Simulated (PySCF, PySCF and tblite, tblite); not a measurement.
**C₆H₆N₂S: conformers and averaged spectra**

Aim: find the conformers of C₆H₆N₂S (`NC(=S)c1cccnc1`), weigh them, and average their properties.

Programs: PySCF 2.14.0 with density-fitted response routines of our own, and tblite 0.8.0. All values are computed, except where a source is named. Atoms count from 0 throughout.

## 1. The molecule as given

15 atoms, charge 0, multiplicity 1; geometry from: MMFF94s geometry.

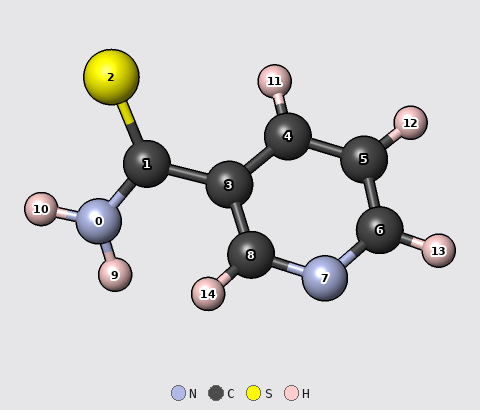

The starting geometry (nitrogen light blue, carbon dark grey, sulfur yellow, hydrogen pink), atoms numbered.

## 2. GFN2-xTB relaxation, conformer 1

Job settings and geometry (Å):

```
{"job": {"xc": "GFN2-xTB", "basis": "xTB", "kind": "relax"}, "charge": 0, "multiplicity": 1}
N     -2.611300     0.121300    -0.257300
C     -1.560800     0.890600     0.145300
S     -1.830200     2.456200     0.641500
C     -0.228800     0.241900     0.115600
C      0.909500     0.893300    -0.335500
C      2.128800     0.225900    -0.358500
C      2.176500    -1.079100     0.095500
N      1.102700    -1.746700     0.564400
C     -0.073500    -1.078100     0.569900
H     -2.542100    -0.816700    -0.620900
H     -3.548300     0.538500    -0.253000
H      0.853500     1.915300    -0.703000
H      3.027900     0.717300    -0.704000
H      3.111000    -1.643400     0.104000
H     -0.919300    -1.628300     0.974100
```

The run is started by

```bash
$ OMP_NUM_THREADS=1 python ens_run.py task.json out
```

This one command runs the whole study; its stages follow in the order run.

The log of the run:

```text
step      E/eV     max force
  0    -679.40394    1.812
  1    -679.46989    0.635
  2    -679.48578    0.356
  3    -679.49960    0.261
  4    -679.50440    0.229
  5    -679.50947    0.202
  6    -679.51266    0.172
  7    -679.51558    0.118
  8    -679.51705    0.112
  9    -679.51816    0.083
 10    -679.51918    0.122
 11    -679.52010    0.105
 12    -679.52073    0.058
 13    -679.52116    0.053
 14    -679.52154    0.058
 15    -679.52192    0.059
 16    -679.52226    0.049
 17    -679.52261    0.049
 18    -679.52301    0.058
 19    -679.52349    0.064
 20    -679.52402    0.065
 21    -679.52459    0.079
 22    -679.52524    0.079
 23    -679.52602    0.083
 24    -679.52685    0.087
 25    -679.52760    0.090
 26    -679.52830    0.092
 27    -679.52911    0.087
 28    -679.53012    0.093
 29    -679.53110    0.096
 30    -679.53177    0.056
 31    -679.53222    0.047
 32    -679.53264    0.052
 33    -679.53311    0.056
 34    -679.53351    0.047
 35    -679.53379    0.040
 36    -679.53379    0.039
 37    -679.53393    0.037
 38    -679.53439    0.037
 39    -679.53448    0.030
 40    -679.53472    0.033
 41    -679.53494    0.039
 42    -679.53520    0.048
 43    -679.53540    0.045
 44    -679.53557    0.040
 45    -679.53572    0.036
 46    -679.53585    0.029
 47    -679.53594    0.019
 48    -679.53601    0.021
 49    -679.53607    0.018
 50    -679.53612    0.017
 51    -679.53615    0.014
 52    -679.53618    0.014
 53    -679.53621    0.015
 54    -679.53623    0.012
 55    -679.53625    0.013
 56    -679.53627    0.013
 57    -679.53629    0.015
 58    -679.53632    0.017
 59    -679.53635    0.016
 60    -679.53639    0.014
 61    -679.53642    0.015
 62    -679.53646    0.019
 63    -679.53650    0.025
 64    -679.53654    0.022
 65    -679.53658    0.018
 66    -679.53663    0.014
 67    -679.53666    0.015
 68    -679.53670    0.016
 69    -679.53673    0.017
 70    -679.53677    0.016
 71    -679.53681    0.018
 72    -679.53684    0.013
 73    -679.53686    0.011
 74    -679.53688    0.009
 75    -679.53689    0.011
 76    -679.53691    0.012
 77    -679.53692    0.011
 78    -679.53694    0.015
 79    -679.53695    0.016
 80    -679.53697    0.013
 81    -679.53699    0.009
 82    -679.53700    0.008
 83    -679.53701    0.008
 84    -679.53701    0.007
 85    -679.53702    0.008
 86    -679.53703    0.007
 87    -679.53704    0.004
 88    -679.53704    0.004
```

Hardware: 1 thread of Intel Xeon at 2.60GHz, shared host.

Relaxing gained 0.133 eV and moved the atoms by 0.16 Å on average (rms).

**GFN2-xTB relaxation, conformer 2**

Job settings and geometry (Å):

```
{"job": {"xc": "GFN2-xTB", "basis": "xTB", "kind": "relax"}, "charge": 0, "multiplicity": 1}
N      2.476500    -0.625300     0.343300
C      1.752300     0.364300    -0.308300
S      2.608800     1.503300    -1.169200
C      0.283500     0.315100    -0.160400
C     -0.395000    -0.916900    -0.163900
C     -1.784800    -0.936000    -0.027000
C     -2.442200     0.273500     0.135400
N     -1.816200     1.474000     0.166700
C     -0.468700     1.459700     0.011900
H      2.044300    -1.324600     0.946000
H      3.476400    -0.621800     0.265600
H      0.136000    -1.851700    -0.323400
H     -2.336400    -1.867700    -0.034400
H     -3.518500     0.304800     0.253300
H     -0.020500     2.457400     0.042500
```

The log of the run:

```text
step      E/eV     max force
  0    -679.31904    2.091
  1    -679.42539    0.869
  2    -679.44815    0.413
  3    -679.46262    0.268
  4    -679.46976    0.232
  5    -679.47513    0.229
  6    -679.47932    0.190
  7    -679.48360    0.149
  8    -679.48637    0.150
  9    -679.48798    0.122
 10    -679.48909    0.077
 11    -679.49003    0.089
 12    -679.49068    0.077
 13    -679.49109    0.049
 14    -679.49145    0.058
 15    -679.49187    0.060
 16    -679.49230    0.069
 17    -679.49266    0.056
 18    -679.49297    0.042
 19    -679.49329    0.049
 20    -679.49360    0.042
 21    -679.49388    0.050
 22    -679.49415    0.052
 23    -679.49445    0.044
 24    -679.49477    0.045
 25    -679.49504    0.035
 26    -679.49504    0.035
 27    -679.49515    0.030
 28    -679.49535    0.036
 29    -679.49543    0.033
 30    -679.49558    0.023
 31    -679.49565    0.025
 32    -679.49574    0.027
 33    -679.49584    0.025
 34    -679.49595    0.028
 35    -679.49604    0.025
 36    -679.49613    0.022
 37    -679.49625    0.030
 38    -679.49638    0.030
 39    -679.49650    0.030
 40    -679.49661    0.029
 41    -679.49674    0.033
 42    -679.49693    0.038
 43    -679.49716    0.041
 44    -679.49740    0.041
 45    -679.49762    0.042
 46    -679.49784    0.035
 47    -679.49805    0.040
 48    -679.49821    0.029
 49    -679.49833    0.025
 50    -679.49844    0.028
 51    -679.49858    0.033
 52    -679.49872    0.034
 53    -679.49880    0.019
 54    -679.49884    0.018
 55    -679.49887    0.017
 56    -679.49892    0.017
 57    -679.49895    0.016
 58    -679.49898    0.013
 59    -679.49901    0.018
 60    -679.49904    0.019
 61    -679.49909    0.019
 62    -679.49912    0.015
 63    -679.49914    0.010
 64    -679.49916    0.009
 65    -679.49917    0.009
 66    -679.49918    0.008
 67    -679.49919    0.007
 68    -679.49920    0.007
 69    -679.49921    0.007
 70    -679.49922    0.010
 71    -679.49923    0.010
 72    -679.49924    0.008
 73    -679.49925    0.007
 74    -679.49926    0.008
 75    -679.49926    0.006
 76    -679.49927    0.008
 77    -679.49927    0.008
 78    -679.49928    0.005
 79    -679.49928    0.005
 80    -679.49929    0.005
 81    -679.49929    0.006
 82    -679.49930    0.006
 83    -679.49930    0.005
 84    -679.49931    0.005
 85    -679.49931    0.005
 86    -679.49931    0.004
 87    -679.49932    0.006
 88    -679.49932    0.004
```

Hardware: 1 thread of Intel Xeon at 2.60GHz, shared host.

The energy fell by 0.180 eV, and the atoms moved 0.11 Å (root mean square).

## 3. Shieldings, conformer 1: mPW1PW91/pcSseg-1 in chloroform

Job settings and geometry (Å):

```
{"job": {"xc": "mPW1PW91", "basis": "pcSseg-1", "solvent": "chloroform", "kind": "nmr", "pop": true}, "charge": 0, "multiplicity": 1}
N     -2.641847     0.111646    -0.122175
C     -1.545954     0.871310     0.049185
S     -1.686663     2.495565     0.279682
C     -0.241013     0.209832     0.055383
C      0.911750     0.912226    -0.301277
C      2.131139     0.263412    -0.280158
C      2.160491    -1.073100     0.095397
N      1.081465    -1.742746     0.463235
C     -0.080510    -1.121917     0.450046
H     -2.585663    -0.866043    -0.351576
H     -3.540335     0.565913    -0.125508
H      0.828318     1.949068    -0.592293
H      3.038286     0.779249    -0.552936
H      3.084948    -1.634627     0.111056
H     -0.918825    -1.711799     0.800027
```

The log of the run:

```text
coarse grid: 13984 points
cycle   1  E = -739.7274794831  dE =  1.728e+00  |g| = 4.301e-01  |ddm| = 4.046e+00
cycle   2  E = -739.6794538363  dE =  4.803e-02  |g| = 6.349e-01  |ddm| = 1.414e+00
cycle   3  E = -739.7791302154  dE = -9.968e-02  |g| = 1.173e-01  |ddm| = 8.462e-01
cycle   4  E = -739.7821949830  dE = -3.065e-03  |g| = 4.278e-02  |ddm| = 1.676e-01
cycle   5  E = -739.7826168651  dE = -4.219e-04  |g| = 1.324e-02  |ddm| = 5.607e-02
cycle   6  E = -739.7826600427  dE = -4.318e-05  |g| = 2.606e-03  |ddm| = 1.376e-02
cycle   7  E = -739.7826614283  dE = -1.386e-06  |g| = 7.863e-04  |ddm| = 3.215e-03
final grid: 133216 points
cycle   8  E = -739.8347652814  dE = -3.520e-05  |g| = 6.862e-03  |ddm| = 4.202e-02
cycle   9  E = -739.8347505864  dE =  1.470e-05  |g| = 1.035e-02  |ddm| = 1.836e-02
cycle  10  E = -739.8347766548  dE = -2.607e-05  |g| = 1.160e-03  |ddm| = 1.137e-02
cycle  11  E = -739.8347769990  dE = -3.442e-07  |g| = 2.386e-04  |ddm| = 1.421e-03
cycle  12  E = -739.8347770094  dE = -1.035e-08  |g| = 1.288e-04  |ddm| = 3.199e-04
cycle  13  E = -739.8347770133  dE = -3.931e-09  |g| = 3.620e-05  |ddm| = 1.543e-04
cycle  14  E = -739.8347770137  dE = -3.477e-10  |g| = 1.170e-05  |ddm| = 5.972e-05
converged SCF energy = -739.8347770137

GIAO shielding tensors (ppm)
atom      isotropic    diamagn.    paramagn.     s11        s22        s33       span
  0 N      112.657     320.272    -207.616     -7.604    151.182    194.392    201.996
  1 C      -21.983     250.719    -272.702   -163.197    -27.007    124.255    287.452
  2 S      211.606    1057.358    -845.752   -142.779    168.924    608.674    751.453
  3 C       49.863     263.292    -213.429    -45.669     29.178    166.079    211.749
  4 C       37.412     248.460    -211.048    -73.710     10.060    175.886    249.596
  5 C       56.651     256.864    -200.213    -56.348     48.244    178.057    234.405
  6 C       26.095     251.552    -225.457    -85.675     16.489    147.471    233.146
  7 N      -78.536     331.567    -410.103   -377.858   -165.220    307.471    685.329
  8 C       37.163     249.360    -212.197    -54.133     22.259    143.364    197.497
  9 H       24.540      33.034      -8.494     18.566     23.242     31.813     13.246
 10 H       24.159      29.216      -5.056     19.526     22.410     30.542     11.016
 11 H       22.692      31.596      -8.904     18.001     20.845     29.231     11.230
 12 H       23.972      30.044      -6.072     21.039     23.343     27.533      6.495
 13 H       22.682      28.542      -5.859     18.863     22.795     26.390      7.527
 14 H       22.690      32.155      -9.465     17.736     22.284     28.050     10.314
```

Run time: 29 s. Hardware: 1 thread of Intel Xeon at 2.60GHz, shared host; peak memory 0.93 GiB.

In short: HOMO -6.51 eV, LUMO -2.03 eV; dipole 3.45 D.

## 4. Single-point energy, conformer 1: PBE0/def2-SVP in chloroform

Changed since step 3:

```diff
@@ -1,2 +1,2 @@
-{"job": {"xc": "mPW1PW91", "basis": "pcSseg-1", "solvent": "chloroform", "kind": "nmr", "pop": true}, "charge": 0, "multiplicity": 1}
+{"job": {"xc": "PBE0", "basis": "def2-SVP", "solvent": "chloroform", "kind": "sp"}, "charge": 0, "multiplicity": 1}
 N     -2.641847     0.111646    -0.122175
```

The log of the run:

```text
coarse grid: 13984 points
cycle   1  E = -738.9223698932  dE =  1.649e+00  |g| = 4.149e-01  |ddm| = 4.673e+00
cycle   2  E = -738.8731830642  dE =  4.919e-02  |g| = 6.106e-01  |ddm| = 1.494e+00
cycle   3  E = -738.9706324857  dE = -9.745e-02  |g| = 1.149e-01  |ddm| = 9.338e-01
cycle   4  E = -738.9738034844  dE = -3.171e-03  |g| = 3.783e-02  |ddm| = 1.766e-01
cycle   5  E = -738.9741314161  dE = -3.279e-04  |g| = 1.310e-02  |ddm| = 5.242e-02
cycle   6  E = -738.9741751307  dE = -4.371e-05  |g| = 1.783e-03  |ddm| = 1.551e-02
cycle   7  E = -738.9741757880  dE = -6.573e-07  |g| = 6.914e-04  |ddm| = 2.661e-03
final grid: 133216 points
cycle   8  E = -739.0512223475  dE = -2.776e-05  |g| = 9.172e-03  |ddm| = 3.838e-02
cycle   9  E = -739.0511913740  dE =  3.097e-05  |g| = 1.408e-02  |ddm| = 2.970e-02
cycle  10  E = -739.0512451539  dE = -5.378e-05  |g| = 1.655e-03  |ddm| = 1.919e-02
cycle  11  E = -739.0512458888  dE = -7.348e-07  |g| = 2.552e-04  |ddm| = 2.197e-03
cycle  12  E = -739.0512459007  dE = -1.194e-08  |g| = 1.519e-04  |ddm| = 4.214e-04
cycle  13  E = -739.0512459063  dE = -5.639e-09  |g| = 3.432e-05  |ddm| = 1.972e-04
cycle  14  E = -739.0512459067  dE = -3.249e-10  |g| = 1.167e-05  |ddm| = 6.959e-05
converged SCF energy = -739.0512459067
```

Wall time 9.6 s (1 thread of Intel Xeon at 2.60GHz, shared host); peak memory 0.76 GiB.

Key values: HOMO -6.24 eV, LUMO -1.82 eV; dipole 3.34 D.

[end of part 1 of 2]
